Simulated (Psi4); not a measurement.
Run report: SF4, single-point calculation

The run: single-point calculation of SF4, SMILES FS(F)(F)F. Method and program: PBE0/cc-pVTZ, RKS (Psi4 1.11).

The geometry comes from this level: PBE0-D4/def2-TZVP.

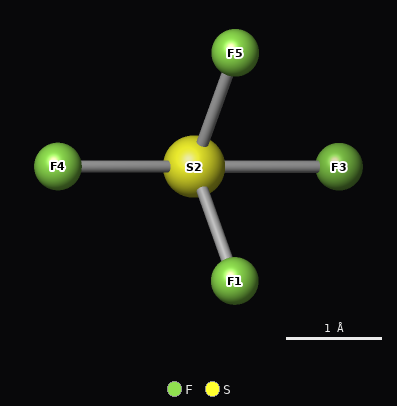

The structure as given in the input (ball-and-stick view, seen at a tilt; atoms are numbered from 1 in the order of the input). Bond lengths as drawn: F–S 1.55 to 1.65 Å.

**Input (f4s.py)**
```python
import psi4

psi4.set_memory(1600000000)
psi4.set_num_threads(1)
psi4.core.set_output_file('f4s.out', False)

molecule = psi4.geometry("""
0 1
F     -0.561200    -0.228000     1.172800
S      0.064000    -0.357400    -0.243000
F      1.536700    -0.462000     0.491400
F     -1.440100    -0.077300    -0.858200
F      0.400600     1.124600    -0.563100
symmetry c1
""")

psi4.set_options(dict(basis='cc-pVTZ', scf_type='df', guess='sapgau'))

e_tot, wfn = psi4.energy('pbe0', return_wfn=True)
print(f'pbe0 energy: {e_tot:.10f} Eh')
for k, v in sorted(psi4.core.scalar_variables().items()):
    print(f'{k:45s} {v:18.10f}')
```

Machine: 1 thread of Intel Xeon (Sapphire Rapids), 16 GiB of memory available, shared host.

Run as:
```bash
python f4s.py
```

**Output**
```
=> Loading Basis Set <=

    Name: CC-PVTZ
    Role: ORBITAL
    Keyword: BASIS

         ---------------------------------------------------------
                                   SCF
                              RKS Reference
                        1 Threads,   1525 MiB Core
         ---------------------------------------------------------

  ==> Geometry <==

    Molecular point group: c1
    Full point group: C1

    Geometry (in Angstrom), charge = 0, multiplicity = 1:

       Center              X                  Y                   Z               Mass
    ------------   -----------------  -----------------  -----------------  -----------------
         F           -0.568890543174    -0.185035526259     1.202017627818    18.998403162730
         S            0.056309456826    -0.314435526259    -0.213782372182    31.972071174400
         F            1.529009456826    -0.419035526259     0.520617627818    18.998403162730
         F           -1.447790543174    -0.034335526259    -0.828982372182    18.998403162730
         F            0.392909456826     1.167564473741    -0.533882372182    18.998403162730

  Running in c1 symmetry.

  Rotational constants: A =      0.22141  B =      0.13570  C =      0.10691 [cm^-1]
  Rotational constants: A =   6637.69439  B =   4068.07647  C =   3205.20899 [MHz]
  Nuclear repulsion =  298.719038940446751

  Charge       = 0
  Multiplicity = 1
  Electrons    = 52
  Nalpha       = 26
  Nbeta        = 26

  ==> Algorithm <==

  SCF Algorithm Type is DF.
  DIIS enabled.
  MOM disabled.
  Fractional occupation disabled.
  Guess Type is SAPGAU.
  Energy threshold   = 1.00e-06
  Density threshold  = 1.00e-06
  Integral threshold = 1.00e-12

  ==> Primary Basis <==

  Basis Set: CC-PVTZ
    Blend: CC-PVTZ
    Number of shells: 52
    Number of basis functions: 154
    Number of Cartesian functions: 179
    Spherical Harmonics?: true
    Max angular momentum: 3

  ==> DFT Potential <==

   => LibXC <=

    Version 7.1.2

   => Composite Functional: PBE0 <=

    PBE0 Hyb-GGA Exchange-Correlation Functional

    Deriv               =              1
    GGA                 =           TRUE
    Meta                =          FALSE

    Exchange Hybrid     =           TRUE
    MP2 Hybrid          =          FALSE

   => Exchange Functionals <=

    0.7500   Perdew, Burke & Ernzerhof

   => Exact (HF) Exchange <=

    0.2500               HF

   => Correlation Functionals <=

    1.0000   Perdew, Burke & Ernzerhof

   => LibXC Density Thresholds  <==

    XC_HYB_GGA_XC_PBEH:  1.00E-15

   => Molecular Quadrature <=

    Radial Scheme          =       TREUTLER
    Pruning Scheme         =           NONE
    Nuclear Scheme         =       TREUTLER

    Blocking Scheme        =         OCTREE
    BS radius alpha        =              1
    Pruning alpha          =              1
    Radial Points          =             75
    Spherical Points       =            302
    Total Points           =         108448
    Total Blocks           =            869
    Max Points             =            256
    Max Functions          =            154
    Weights Tolerance      =       1.00E-15

   => Loading Basis Set <=

    Name: (CC-PVTZ AUX)
    Role: JKFIT
    Keyword: DF_BASIS_SCF

   => Loading Basis Set <=

    Name: SAP_HELFEM_LARGE
    Role: ORBITAL
    Keyword: SAPGAU_BASIS

  ==> Integral Setup <==

  DFHelper Memory: AOs need 0.082 GiB; user supplied 0.762 GiB.
  SCF_SUBTYPE=INCORE selected. In-core MEM_DF algorithm will be used.
  Using in-core AOs.

  ==> MemDFJK: Density-Fitted J/K Matrices <==

    J tasked:                   Yes
    K tasked:                   Yes
    wK tasked:                   No
    Memory [MiB]:               780
    Algorithm:                 Core
    Schwarz Cutoff:           1E-12
    Mask sparsity (%):       2.2095
    Fitting Condition:        1E-10

   => Auxiliary Basis Set <=

  Basis Set: (CC-PVTZ AUX)
    Blend: CC-PVTZ-JKFIT
    Number of shells: 137
    Number of basis functions: 437
    Number of Cartesian functions: 529
    Spherical Harmonics?: true
    Max angular momentum: 4

  Cached 100.0% of DFT collocation blocks in 0.355 [GiB].

  Minimum eigenvalue in the overlap matrix is 5.6513306373E-03.
  Reciprocal condition number of the overlap matrix is 1.3303738384E-03.
    Using symmetric orthogonalization.

  ==> Pre-Iterations <==

   -------------------------------------------------------
    Irrep   Nso     Nmo     Nalpha   Nbeta   Ndocc  Nsocc
   -------------------------------------------------------
     A        154     154      26      26      26       0
   -------------------------------------------------------
    Total     154     154      26      26      26       0
   -------------------------------------------------------

  ==> Iterations <==

                           Total Energy        Delta E     RMS |[F,P]|

   @DF-RKS iter   1:  -796.92794814905415   -7.96928e+02   5.63954e-03 ADIIS/DIIS
   @DF-RKS iter   2:  -797.03086315601058   -1.02915e-01   4.44951e-03 ADIIS/DIIS
   @DF-RKS iter   3:  -797.15801703799855   -1.27154e-01   1.00242e-03 ADIIS/DIIS
   @DF-RKS iter   4:  -797.16381254843952   -5.79551e-03   3.48339e-04 ADIIS/DIIS
   @DF-RKS iter   5:  -797.16468625371431   -8.73705e-04   5.95908e-05 DIIS
   @DF-RKS iter   6:  -797.16470363860367   -1.73849e-05   3.32147e-05 DIIS
   @DF-RKS iter   7:  -797.16471114890112   -7.51030e-06   3.85568e-06 DIIS
   @DF-RKS iter   8:  -797.16471129966169   -1.50761e-07   5.21445e-07 DIIS
  Energy and wave function converged.

  ==> Post-Iterations <==

   Electrons on quadrature grid:
      Ntotal   =   51.9999991708 ; deviation = -8.292e-07

    Orbital Energies [Eh]
    ---------------------

    Doubly Occupied:

       1A    -89.346387     2A    -24.858108     3A    -24.858102
       4A    -24.781331     5A    -24.781309     6A     -8.270029
       7A     -6.207963     8A     -6.206735     9A     -6.200121
      10A     -1.387045    11A     -1.318830    12A     -1.246566
      13A     -1.229634    14A     -0.817711    15A     -0.655131
      16A     -0.634872    17A     -0.619299    18A     -0.553668
      19A     -0.530395    20A     -0.516282    21A     -0.511142
      22A     -0.460726    23A     -0.452725    24A     -0.439078
      25A     -0.431752    26A     -0.357322

    Virtual:

      27A     -0.065485    28A      0.030177    29A      0.078233
      30A      0.245797    31A      0.262887    32A      0.272238
      33A      0.293199    34A      0.388656    35A      0.388972
      36A      0.406098    37A      0.509587    38A      0.579201
      39A      0.676491    40A      0.686796    41A      0.692902
      42A      0.744146    43A      0.759471    44A      0.766247
      45A      0.821894    46A      0.849950    47A      0.875976
      48A      0.927419    49A      0.943266    50A      0.992985
      51A      1.253381    52A      1.284374    53A      1.330808
      54A      1.331539    55A      1.378202    56A      1.390548
      57A      1.510428    58A      1.511095    59A      1.555374
      60A      1.605886    61A      1.610190    62A      1.625998
      63A      1.627351    64A      1.747228    65A      1.798643
      66A      1.906569    67A      1.931095    68A      1.958201
      69A      1.961074    70A      1.979134    71A      2.048399
      72A      2.079415    73A      2.089000    74A      2.132145
      75A      2.226633    76A      2.254163    77A      2.306665
      78A      2.397854    79A      2.437930    80A      2.460680
      81A      2.614340    82A      2.705014    83A      2.743195
      84A      2.746445    85A      2.773530    86A      2.814939
      87A      2.907057    88A      2.912029    89A      3.215969
      90A      4.052597    91A      4.535595    92A      4.613079
      93A      4.619110    94A      4.619256    95A      4.658680
      96A      4.680674    97A      4.683949    98A      4.693362
      99A      4.994480   100A      5.349076   101A      5.573753
     102A      5.600424   103A      6.770794   104A      6.771218
     105A      6.795837   106A      6.797028   107A      6.804351
     108A      6.804881   109A      6.806552   110A      6.808099
     111A      6.812905   112A      6.818297   113A      6.846037
     114A      6.851497   115A      6.859658   116A      6.868309
     117A      6.869296   118A      6.871861   119A      6.871898
     120A      6.872559   121A      6.897398   122A      6.909932
     123A      6.928935   124A      6.972067   125A      6.999861
     126A      7.000408   127A      7.020018   128A      7.082674
     129A      7.090035   130A      7.173761   131A      8.199042
     132A      8.234063   133A      8.245234   134A      8.265874
     135A      8.290720   136A      8.296338   137A      8.300762
     138A      8.310011   139A      8.454838   140A      8.458275
     141A      8.466428   142A      8.581500   143A      8.618868
     144A      8.636369   145A      8.697615   146A      8.712052
     147A      8.726199   148A      8.753086   149A      8.972195
     150A      9.077355   151A     10.645505   152A     10.845458
     153A     10.964390   154A     11.279021

    Final Occupation by Irrep:
              A
    DOCC [    26 ]
    NA   [    26 ]
    NB   [    26 ]

  @DF-RKS Final Energy:  -797.16471129966169

   => Energetics <=

    Nuclear Repulsion Energy =            298.7190389404467510
    One-Electron Energy =               -1700.3629934283605962
    Two-Electron Energy =                 655.2648093403330449
    DFT Exchange-Correlation Energy =     -50.7855661520809605
    Empirical Dispersion Energy =           0.0000000000000000
    VV10 Nonlocal Energy =                  0.0000000000000000
    Total Energy =                       -797.1647112996616897

Computation Completed

Properties will be evaluated at   0.000000,   0.000000,   0.000000 [a0]

Properties computed using the SCF density matrix

 Multipole Moments:

 ------------------------------------------------------------------------------------
     Multipole            Electronic (a.u.)      Nuclear  (a.u.)        Total (a.u.)
 ------------------------------------------------------------------------------------

 L = 1.  Multiply by 2.5417464519 to convert [e a0] to [Debye]
 Dipole X            :         -0.0553185            0.0908802            0.0355617
 Dipole Y            :          0.3094735           -0.5074810           -0.1980075
 Dipole Z            :          0.2105073           -0.3450325           -0.1345252
 Magnitude           :                                                    0.2420096

 ------------------------------------------------------------------------------------

	total time  =          4 seconds =       0.07 minutes
```

**Standard output**
```
pbe0 energy: -797.1647112997 Eh
CURRENT ENERGY                                   -797.1647112997
CURRENT REFERENCE ENERGY                         -797.1647112997
DD SOLVATION ENERGY                                 0.0000000000
DFT FUNCTIONAL TOTAL ENERGY                      -797.1647112997
DFT TOTAL ENERGY                                 -797.1647112997
DFT VV10 ENERGY                                     0.0000000000
DFT XC ENERGY                                     -50.7855661521
GRID ELECTRONS ALPHA                               25.9999995854
GRID ELECTRONS BETA                                25.9999995854
GRID ELECTRONS TOTAL                               51.9999991708
NUCLEAR REPULSION ENERGY                          298.7190389404
ONE-ELECTRON ENERGY                             -1700.3629934284
PCM POLARIZATION ENERGY                             0.0000000000
PE ENERGY                                           0.0000000000
SCF ITERATION ENERGY                             -797.1647112997
SCF ITERATIONS                                      8.0000000000
SCF TOTAL ENERGY                                 -797.1647112997
TWO-ELECTRON ENERGY                               655.2648093403
XC GRID RADIAL POINTS                              75.0000000000
XC GRID SPHERICAL POINTS                          302.0000000000
XC GRID TOTAL POINTS                           108448.0000000000
```

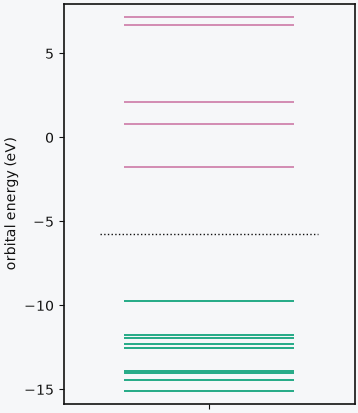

Orbital energies near the frontier; the dotted line parts filled from empty levels, and levels within 0.02 eV of each other stand side by side. Highest filled −9.72 eV, lowest empty −1.78 eV, 7.94 eV apart.

**Results in brief**

| quantity | value |
| --- | --- |
| outcome | converged |
| total energy | −797.164711 hartree |
| basis functions | 154 |
| HOMO | −9.72 eV |
| LUMO | −1.78 eV |
| dipole moment | 0.62 D |
| wall time | 6 s |
| peak memory | 0.66 GiB |
